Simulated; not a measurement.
Consider F···CH2BrF (charge −1).

Input file:

```
crystal:
  periodic: [false, false, false]
  atoms:
    - {symbol: F, position_ang: [-0.623648, -1.846084, 1.190148]}
    - {symbol: C, position_ang: [0.148888, 0.179500, -0.276285]}
    - {symbol: F, position_ang: [-0.574629, 0.307391, -1.434507]}
    - {symbol: Br, position_ang: [0.110444, 1.938130, 0.650462]}
    - {symbol: H, position_ang: [1.199180, 0.074676, -0.555770]}
    - {symbol: H, position_ang: [-0.260236, -0.653613, 0.426051]}
basis:
  gaussian: {orbitals: "def2-TZVPPD.json"}
total_charge: -1
hamiltonian: {xc: pbe0, dispersion: d4}
output: {orbitals: {seedname: orbitals}}
```

Run with:

```sh
dft run in.yaml --threads 4 --pin off --events-out ev --progress --plain --max-ram 9574MiB
```

The product side of a reaction path; geometry: PBE0-D4/def2-TZVPD.

All numbers below come from an electronic-structure code, RKS PBE0-D4/def2-TZVPPD.

**Predict the electron density and electron localisation function between the atoms.**

F1···H6 (1.46 Å): the density falls to about 0.54 e/Å³ on the way; the ELF dips to about 0.30 between them.
C–Br (1.99 Å): the density is about 0.99 e/Å³ at the midpoint; the ELF peaks at about 0.85 between the atoms (a covalent bond).

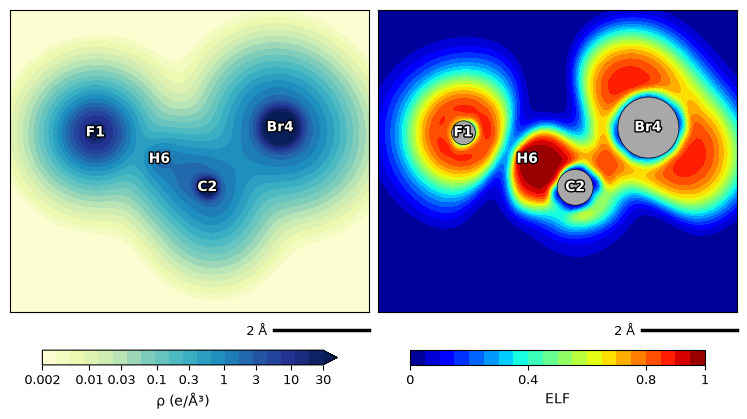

Computed electron density and electron localisation function on the plane of atoms Br4, C2 and H6, in this order. Grey discs cover the atomic cores in the ELF map. 

Timing: the PBE0-D4/def2-TZVPPD run behind this (6 atoms in its input) needed 1.6 s of wall time on 4 threads of virtual AMD Turin. The host was shared, so the time is rough. The program was a development build.
